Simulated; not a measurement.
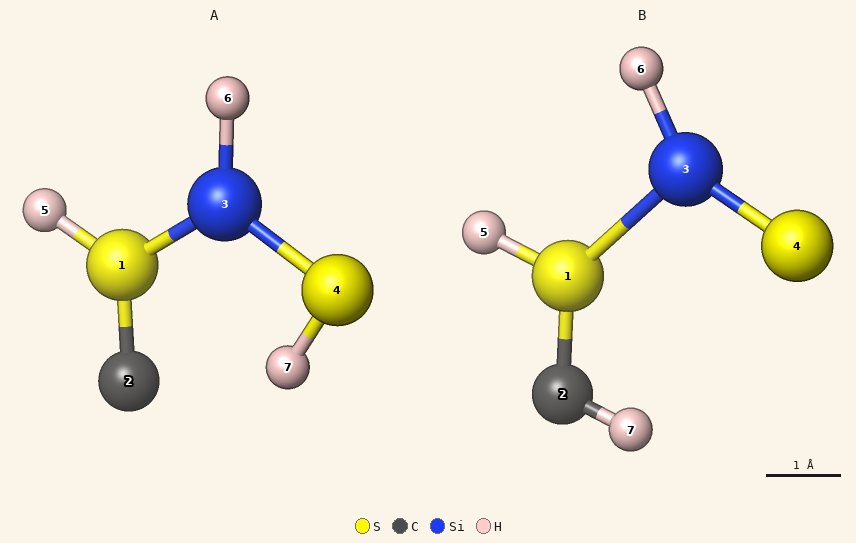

Two geometries of CH3S2Si (charge +1), drawn at one scale. One is the start of a relaxation, the other its converged end. A ball-and-stick model, seen at a tilt.

Level of theory: RKS PBE-D4/def2-SVP. Set-up: force threshold 0.03 eV/Å; at most 250 steps.

Q: Which geometry has the lower energy?

A: Structure B is the relaxed one. H7 moves most after the best rigid fit: 1.63 Å. Largest moves by element: H 1.63 Å, S 0.82 Å, Si 0.73 Å, C 0.19 Å. Among the contacts that change: S4–H7 1.375 → 3.778 Å, C2–H7 2.479 → 1.122 Å, S1–Si3 1.859 → 2.448 Å, Si3–S4 2.020 → 1.936 Å. New bonds form: C2–H7 (2.48 → 1.12 Å). Bonds break: S4–H7 (1.38 → 3.78 Å). Among the angles between lasting bonds that change: S4–Si3–H6 119.0° → 144.7°, S1–Si3–H6 123.9° → 105.4°, C2–S1–Si3 118.5° → 135.1°. Over 21 geometry steps the energy falls by 353.2 kJ/mol. Largest force component: 7.2 eV/Å at the start, 0.02 eV/Å at the end. The run took 33 s on 2 threads of Arm Neoverse V1, on a shared host.
